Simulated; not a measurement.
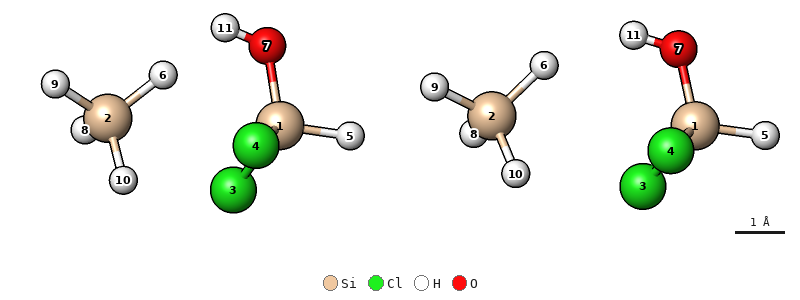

Two geometries of Si$_{2}$H$_{6}$OCl$_{2}$, drawn at one scale. One is the start of a relaxation, the other its converged end. The picture is a ball-and-stick view, seen face on.

Theory: RKS B3LYP-D4/def2-SVP. (no spin polarisation; force threshold 0.03 eV/Å; at most 50 steps)

Question: Which one is relaxed?

Answer: The right one is the relaxed one. The run was meant to prepare an end point of a later path (reaction) calculation, from a guessed geometry; whether the relaxed structure still is that end point isn't judged here. The atom that moves furthest after the best rigid fit is H6 (0.44 Å). By element the largest moves are H 0.44 Å, Si 0.33 Å, Cl 0.32 Å, O 0.26 Å. Near-neighbour distances that change, for instance: Si2–Cl3 3.290 → 3.711 Å, Si1–O7 1.710 → 1.642 Å, Si2–H6 1.445 → 1.495 Å, Si2–H10 1.481 → 1.485 Å. Among the angles between lasting bonds that change: Cl3–Si1–Cl4 110.4° → 107.3°, Cl3–Si1–H5 106.8° → 109.7°, H5–Si1–O7 105.0° → 107.8°. The energy falls by 34.0 kJ/mol in 7 accepted moves (9 points after the start). The largest force component goes from 1.4 to 0.016 eV/Å. The line search rejected the trial steps at points 3, 6 of the run, counted from 0. The run took 31 s on 2 threads of Intel(R) Xeon(R) 6975P-C (Granite Rapids) (shared host), peak memory 0.31 GiB.
